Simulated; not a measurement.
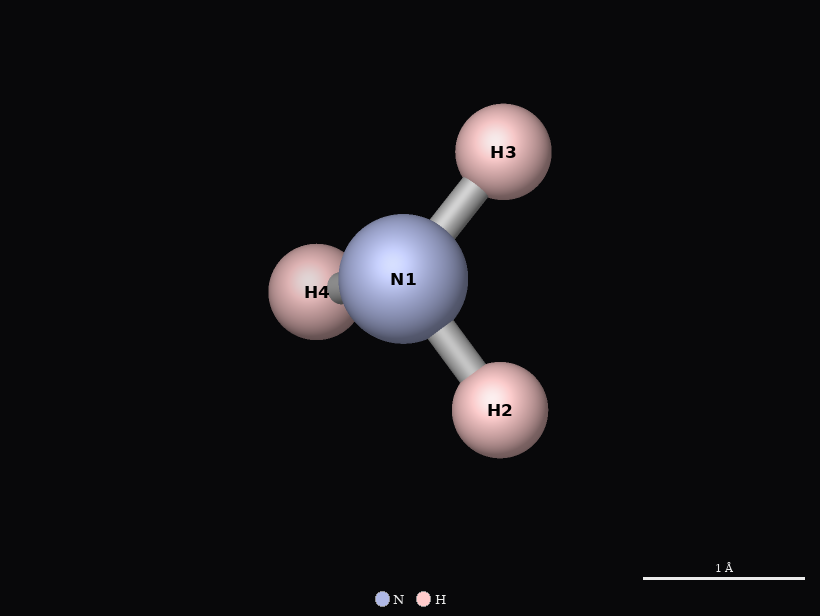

(Drawn from a calculation with the program.)

Geometry: a fixed input geometry, not necessarily a minimum.

Q: How are the neighbours of atom 1 arranged?

A: N1 has 3 neighbours (H2 at 1.02, H3 at 1.02, H4 at 1.02 Å); the arrangement is trigonal pyramidal.
